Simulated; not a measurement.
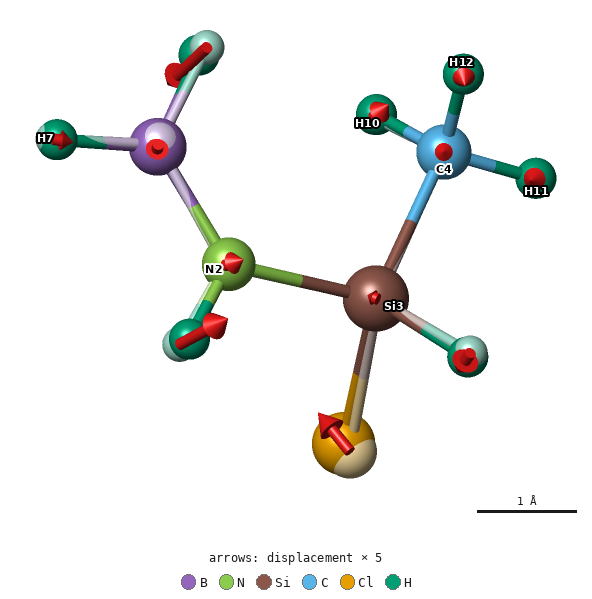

This is a relaxation of CH₇BClNSi. The starting structure is drawn faded, the final one solid; red arrows show the displacements, magnified 5 times. The two geometries are superimposed by the best rigid fit.

A ball-and-stick model, seen from a free direction.

The start comes from PBE-D4/def2-SVP.

All numbers below come from RKS PBE0-D4/def2-TZVP.

Input file:
```yaml
crystal:
  periodic: [false, false, false]
  atoms:
    - {symbol: B, position_ang: [-1.871135, 0.363883, 0.483905]}
    - {symbol: N, position_ang: [-0.919221, 0.848555, -0.437798]}
    - {symbol: Si, position_ang: [0.722949, 0.258936, -0.726940]}
    - {symbol: C, position_ang: [1.180578, -1.091978, 0.475638]}
    - {symbol: Cl, position_ang: [2.032056, 1.875287, -0.503342]}
    - {symbol: H, position_ang: [-1.587030, -0.577835, 1.200860]}
    - {symbol: H, position_ang: [-2.965563, 0.893915, 0.546287]}
    - {symbol: H, position_ang: [-1.207483, 1.645861, -1.017276]}
    - {symbol: H, position_ang: [0.852022, -0.162384, -2.161346]}
    - {symbol: H, position_ang: [1.087415, -0.729967, 1.518531]}
    - {symbol: H, position_ang: [2.230296, -1.405582, 0.303973]}
    - {symbol: H, position_ang: [0.522116, -1.973990, 0.351410]}
basis:
  gaussian: {orbitals: def2-TZVP}
hamiltonian: {xc: pbe0, dispersion: d4}
relax: {f_tol: 0.005, max_steps: 150}
```

Command:
```bash
dft run in.yaml --threads 4 --pin off --events-out ev --progress --plain --max-ram 10444MiB
```

**Which element moves most?**

Hydrogen: up to 0.19 Å, against 0.11 Å for chlorine.

**What happened in the run?**

The largest move after the best rigid fit is that of H6, 0.19 Å. Largest moves by element: H 0.19 Å, Cl 0.11 Å, B 0.05 Å, N 0.05 Å, C 0.03 Å, Si 0.03 Å. Among the contacts that change: N2–Si3 1.769 → 1.737 Å, Si3–Cl5 2.092 → 2.064 Å, B1–H6 1.217 → 1.197 Å, Si3–H9 1.501 → 1.482 Å. Over 13 accepted moves (14 points after the start) the energy falls by 1.38 kcal/mol. The largest force component goes from 0.52 to 0.0032 eV/Å. The line search rejected the trial step at point 5 of the run, counted from 0. Cost: 63 s on 4 threads of Arm Neoverse V1, with other jobs on the host.
